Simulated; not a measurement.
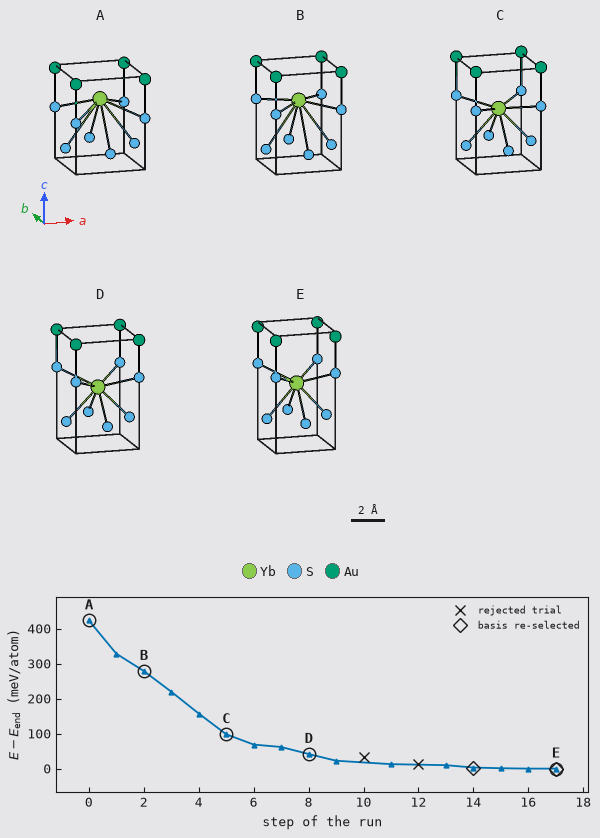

Frames of a relaxation of crystalline YbAuS3 (a generated structure, set up in P4mm) (coarse preliminary run), marked on the history of the run. Style: ball-and-stick. Shown: the cell of the calculation, slightly off an axis.

All numbers below come from DFT PBE, scalar-relativistic, plane waves, PAW. (plane-wave cutoff 420 eV; k-point mesh 4 × 4 × 4; occupations gaussian; smearing width 0.1 eV; collinear spin; cell and atoms relaxed; force threshold 0.04 eV/Å; at most 70 steps)

What happens along the run?

The largest move relative to the cell is that of the Yb atom, 1.29 Å along −c. Largest moves by element: Yb 1.29 Å, S 0.74 Å, Au 0.05 Å. The volume changes by −6.7 %, with a = b 4.408 → 3.796 Å (−13.9 %), c 5.865 → 7.375 Å (+25.8 %). Near-neighbour distances that change, for instance: S–Yb 3.649 → 5.584 Å, S–Yb 3.687 → 2.849 Å, S–S 3.117 → 2.684 Å, S–Yb 3.239 → 2.836 Å. Among the angles between lasting bonds that change: Yb–S–Au 74.2° → 108.9°, Au–S–Au 117.8° → 86.2°, S–Au–S 117.8° → 86.2°. The space group stays P4mm (No. 99). After 13 accepted moves (17 points after the start) the energy has fallen by 423 meV per atom. Largest force component: 1.6 eV/Å at the start, 0.011 eV/Å at the end. Pressure: −5.07 GPa at the start and 0.03 GPa at the end. The line search rejected the trial steps at points 10, 12 of the run, counted from 0. The SCF was repeated twice at an unchanged geometry on a basis and grid sized afresh for the cell, which shifted the energy by 6.8 meV per atom at most. The program noted that the starting moments weren't kept. The run may lie on a higher electronic state than the lowest, so the end point isn't shown to be the ground-state structure. Energy changes below include the shifts from bases selected anew. From step 0 to 2: an S atom moves most (0.38 Å), volume −5.2 %, energy −144 meV per atom. From step 2 to 5: the Yb atom moves most (0.64 Å), volume +1.8 %, energy −181 meV per atom. From step 5 to 8: the Yb atom moves most (0.24 Å), volume +2.0 %, energy −56.4 meV per atom. From step 8 to 17: the Au atom moves most (0.23 Å), volume −5.3 %, energy −41.8 meV per atom.

```tsv
step	E − E(0), meV/atom	largest force component, eV/Å	pressure, GPa	volume, Å³/atom	note
0	0.00	1.5501	-5.07	22.790	
1	-95.02	0.8444	-0.33	21.827	
2	-144.43	0.6725	3.08	21.615	
3	-203.55	1.0169	0.74	21.970	
4	-265.86	1.1732	0.14	22.012	
5	-325.16	0.8735	0.25	21.997	
6	-354.62	0.3114	0.88	22.101	
7	-361.49	0.3077	-0.45	22.597	
8	-381.56	0.3859	-1.21	22.433	
9	-400.77	0.4804	-1.85	22.131	
10	-389.62	0.5561	1.40	20.451	rejected
11	-410.54	0.1957	-0.75	21.460	
12	-409.64	0.2946	1.63	20.740	rejected
13	-413.47	0.0372	-0.05	21.200	
14	-420.22	0.0185	0.42	21.200	same geometry, new basis
15	-422.18	0.0199	0.27	21.213	
16	-423.30	0.0112	0.03	21.253	
17	-423.32	0.0114	0.03	21.253	same geometry, new basis
```

Limits of the set-up: 4f states are treated without a Hubbard U.

The PBE cell relaxation behind this (5 atoms in its input) took 10 min of wall time on one thread of Intel Xeon Platinum 8488C (Sapphire Rapids), with a peak memory of 0.51 GiB. Launch command: `dft run input.yaml --threads 1 --pin off --max-ram 2560MiB --backend cpu --events-out ev --progress --plain --runs-dir out`. The host was shared, and the program was a development build.
